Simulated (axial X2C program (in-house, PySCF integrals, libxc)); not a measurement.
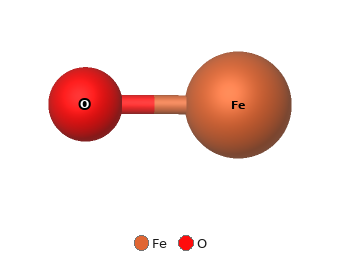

Fig. 1: The molecule at the reference distance of 1.614 Å.

Run report: FeO⁺, relativistic diatomic calculation

FeO⁺, single determinant with M_S = 3/2 and |Λ| = 1 (not the lowest found). Computed at this level: PBE0, spin-free X2C-1e, Fe dyall-cv3z, O dyall-av3z (cores contracted) (axial X2C program (in-house, PySCF integrals, libxc)).

Input:
```
{"zs": [26, 8], "q": 1, "bas": ["dyall-cv3z", "dyall-av3z"], "levels": ["PBE0", "HF", "TPSSh"], "cc": true, "r0": 1.66, "thr": -2.0, "nmax": 90, "npts": 10, "nst": 2, "ntry": 6}
```

The line is the task of a batch: nuclear charges, charge, bases, the levels to run, a first guess of the distance and further settings. This report covers PBE0 without spin-orbit coupling. The log is that of the reference distance 1.614 Å, started from orbitals converged before.

Hardware: 1 thread of Intel Xeon @ 2.60GHz (Ice Lake), 24 GiB of memory available, shared host.

The run was one of a batch that the task file lists, launched with:
```bash
python <driver script> task.json out
```

Log:
```
spin-free X2C-1e  PBE0
basis functions 162  fitting functions 881  grid points 5074
iter        total energy     max residual
   1      -1347.307292946     5.37e-05
   2      -1347.307292976     2.98e-05
   3      -1347.307292989     1.85e-05
   4      -1347.307292992     5.75e-06
converged
one-electron -1986.64954144  Coulomb 635.40209294  exact exchange -15.71628875  xc functional -48.53987536  nuclear repulsion 68.19631962
```

The points of the curve:

```
R (Å)   E (hartree)  dipole (D; origin at the first atom, positive when the second is positive)  highest filled (eV)  lowest empty (eV)
1.517  −1347.295997                                                                       −2.59               −15.15             −11.89
1.566  −1347.303057                                                                       −2.70               −15.03             −11.72
1.614  −1347.307293                                                                       −2.82               −14.97             −11.52
1.671  −1347.309230                                                                       −2.95               −14.94             −11.28
1.727  −1347.308474                                                                       −3.07               −14.95             −11.04
```

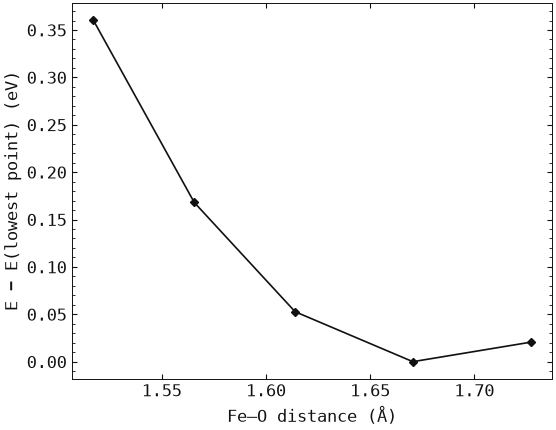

Fig. 2: Energy at 5 bond lengths, for one set of occupations held fixed; the line joins the points. The lowest point is at 1.67 Å; the points are too few or too rough near it for spectroscopic constants. The lowest point lies 2.47 eV below Fe⁺ + O.

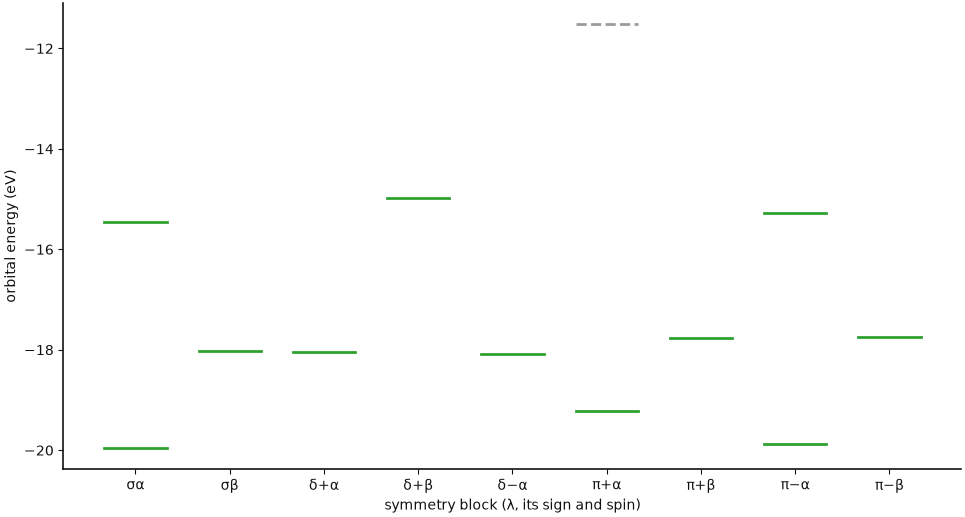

Fig. 3: Orbital energies near the frontier at 1.61 Å, filled (solid) and empty (dashed); a label such as π−α means λ = −1 and α spin. The highest filled orbital (δ+β; 99 % Fe d) lies at −14.97 eV, the lowest empty one (π+α; 77 % O p, 12 % Fe d) at −11.52 eV.

Summary:

| quantity | value |
| --- | --- |
| outcome | converged |
| largest ⟨S²⟩ along the curve | 4.52 |
| wall time | 3.6 s |
| peak memory | 0.8 GiB |

Remarks:

⟨S²⟩ reaches 4.52 where a pure state of this multiplicity has 3.75, so the determinant is spin-contaminated. To bear in mind: 5 of the 10 points asked for were kept.
